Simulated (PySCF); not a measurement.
**WHF: frequency calculation**

- system: WHF, multiplicity 3
- method: UKS-based PBE0, W def2-TZVP with ECP60, H def2-TZVP, F def2-TZVP; non-relativistic Hamiltonian with a scalar-relativistic core potential; density fitting (PySCF 2.14.0)

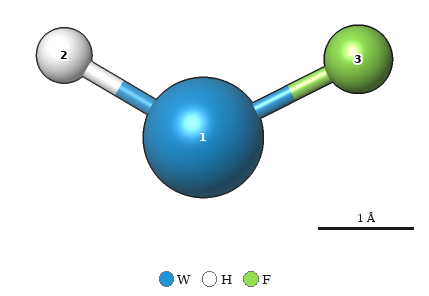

The structure as given in the input (ball-and-stick view, seen on its broad side; atoms are numbered from 1 in the order of the input). Sticks mark near contacts. Bond lengths as drawn: F–W 1.84 Å and H–W 1.71 Å.

The input:
```python
from pyscf import gto, scf, dft
mol = gto.M(atom='''
W     -0.141266     0.000000    -0.091086
H     -1.663333     0.000000     0.680641
F      1.450895     0.000000     0.832023''',
    basis={'W': 'def2-TZVP', 'H': 'def2-TZVP', 'F': 'def2-TZVP'},
    ecp={'W': 'def2-TZVP'},
    charge=0, spin=2)
mf = dft.UKS(mol, xc='PBE0')
mf.grids.atom_grid = (75, 302)
aux = {'W': 'def2-universal-JKFIT', 'H': 'def2-universal-JKFIT', 'F': 'def2-universal-JKFIT'}
mf = mf.density_fit(auxbasis=aux)
mf.conv_tol = 1e-09
mf.diis_space = 10
mf.max_cycle = 60
mf.verbose = 4
mf.kernel()
```

The script is an equivalent of the set-up of the self-consistent field. The run itself was carried out by a driver, which started from the orbitals of the step before it where there was one and computed the further properties.

Launched with:
```bash
OMP_NUM_THREADS=2 python axn.py task.json out
```

What the program printed:
```
init E= -167.38171443475
  alpha nocc = 13  HOMO = -0.233689415784411  LUMO = -0.0582588800617668
  beta  nocc = 11  HOMO = -0.210887724968316  LUMO = -0.0833592198570025
  HOMO = -0.210887724968  LUMO = -0.083359219857  gap/eV = 3.47023
cycle= 1 E= -167.381714434769  delta_E= -1.97e-11  |g|= 1.2e-06  |ddm|= 7.51e-06
  alpha nocc = 13  HOMO = -0.233689405722409  LUMO = -0.0582590139996126
  beta  nocc = 11  HOMO = -0.210887923199614  LUMO = -0.0833592044758273
  HOMO = -0.2108879232  LUMO = -0.0833592044758  gap/eV = 3.47023
Extra cycle  E= -167.381714434785  delta_E= -1.53e-11  |g|= 1.12e-06  |ddm|= 6.63e-06
converged SCF energy = -167.381714434785  <S^2> = 2.764988  2S+1 = 3.4727441
```

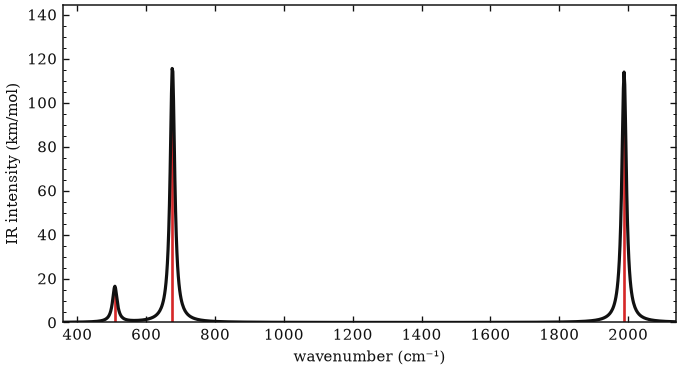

Harmonic infrared spectrum, unscaled: sticks (degenerate modes added up, dark ones marked on the axis) with a Lorentzian envelope of 16 cm⁻¹ full width, scaled to the tallest stick. 3 modes from 509 to 1988 cm⁻¹, none imaginary. The strongest line is at 676 cm⁻¹ (116 km/mol). All modes, in cm⁻¹ (km/mol): 509 (16.1), 676 (116), 1988 (113).

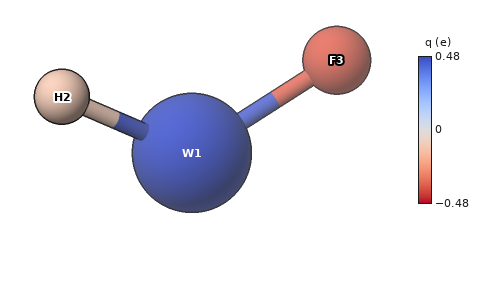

Mulliken charges, as the colour of each atom (ball-and-stick view, seen at a tilt; atoms are numbered from 1 in the order of the input). By element: W +0.46, H −0.09 and F −0.37 e.

Summary:

| quantity | value |
| --- | --- |
| outcome | converged |
| total energy | −167.381714 hartree |
| ⟨S²⟩ | 2.765 |
| zero-point energy | 0.007229 hartree |
| dipole moment | 1.73 D |
| wavenumbers, lowest and highest | 509 and 1988 cm⁻¹ |
| hardware | 2 threads of Arm Neoverse V1, 24 GiB of memory available, shared host |
| wall time | 46 s (CPU time 83 s) |
| peak memory | 0.73 GiB |

Remarks:

Checks after the run noted: the SCF density has lower symmetry than the nuclear frame; spin contamination. ⟨S²⟩ is 2.76 against 2.00 for a pure state: the solution is spin-contaminated.
